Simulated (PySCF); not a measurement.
CH$_{9}$N$_{3}$Si, SMILES `C[Si](N)(N)N`.

Level of theory: PBE0/6-311+G** (PySCF), at a geometry from GFN2-xTB. No frequency check shows the geometry to be a minimum.

Geometry (Å), atoms numbered from 1:

```
C1       1.8521    0.0000    0.0209
Si2     -0.0382    0.0008    0.0005
N3      -0.5982   -0.4936    1.5693
N4      -0.5686    1.6122   -0.3694
N5      -0.5548   -1.1199   -1.2234
H6       2.2402   -1.0077    0.1222
H7       2.2554    0.4293   -0.8801
H8       2.2283    0.5789    0.8653
H9      -1.5903   -0.4716    1.7447
H10     -0.2172   -1.3444    1.9500
H11     -1.5560    1.7660   -0.4993
H12     -0.1906    2.3622    0.1861
H13     -0.1538   -1.0189   -2.1416
H14     -1.5427   -1.2964   -1.3149
```

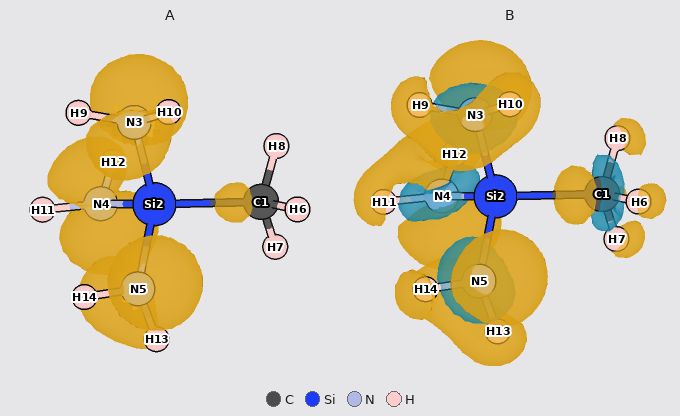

The Fukui function f⁻ from two separate SCF calculations and the density of the HOMO, at ±0.02 e/Å³ (yellow positive, teal negative).

Which panel is which, and how good is the frozen-orbital picture?

B is f⁻ (it has negative regions), A the HOMO density. The HOMO lies on N3, N4 and N5 (25 % each) and Si2 (8 %); f⁻ (Hirshfeld-condensed) is largest on N3, N4 and N5 (0.15 each); the vertical ionisation energy is 8.93 eV (the stability of the cation's solution wasn't checked). Relaxation shifts 30 % of the electron between atoms. The orbital energy is −6.97 eV.

Cost: the PySCF run behind this (14 atoms in its input) took 2.3 min of wall time on one thread of Arm Neoverse V2. The host was shared, so the time is rough.
